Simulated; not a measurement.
Structure (in its standard cell), the input geometry of an electronic-structure calculation (not necessarily at equilibrium); the starting structure was generated, so it need not be a known form of this composition:

```
Zr
1.0
     3.23761    0.00000    0.00000
    -1.61881    2.80385    0.00000
     0.00000    0.00000   10.39208
Zr
4
Direct
  0.00000 0.00000 0.00000
  0.00000 0.00000 0.50000
  0.33333 0.66667 0.25000
  0.66667 0.33333 0.75000
```

Q: Predict the [101] zone-axis pattern (200 kV, kinematic, B = 0.8 Å²).

A: The spots form a centred rectangular net whose two shortest vectors correspond to d = 2.80 Å and 2.71 Å, 61.1° apart. They are 0 1 0 and 1 0 -1. The pattern has symmetry 2mm. A glide plane extinguishes reflections such as 1 -2 -1, 1 1 -1; reflections such as 3 -3 -3, 3 0 -3 are allowed by the space group but vanish because the atoms sit on special positions; reflections such as 2 -1 -2 are allowed by the space group alone, but for these atoms absent or too weak to see.

Strongest reflections with d > 0.86 Å, one of each family (|F|² from tabulated Gaussian fits of the electron scattering factors, times a small damping for the curvature of the Ewald sphere):

| hkl | d (Å) | I (strongest = 100) |
| --- | --- | --- |
| 1 0 -1 | 2.707 | 100 |
| 2 0 -2 | 1.354 | 60 |
| 0 1 0 | 2.804 | 36 |
| 0 3 0 | 0.935 | 31 |
| 2 1 -2 | 1.038 | 26 |
| 1 2 -1 | 1.054 | 9 |

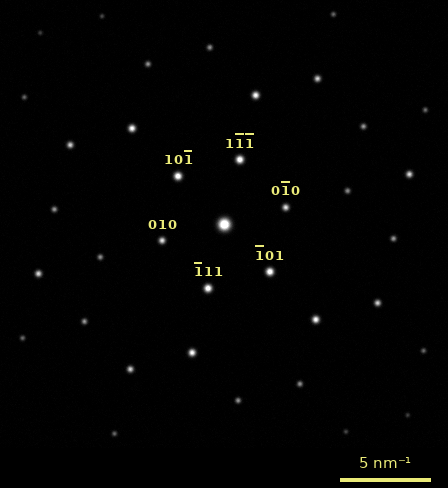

Calculated pattern, seen from the source side with [101] pointing towards the source.

Time and hardware: the calculation behind this (4 atoms in its input) took 33 s of wall time on one thread of Intel Xeon Platinum 8259CL (Skylake/Cascade Lake). The command was `dft run input.yaml --threads 1 --pin off --max-ram 3584MiB --backend cpu --events-out ev --progress --plain --runs-dir out`. The host was shared with other jobs. The program was a development build.
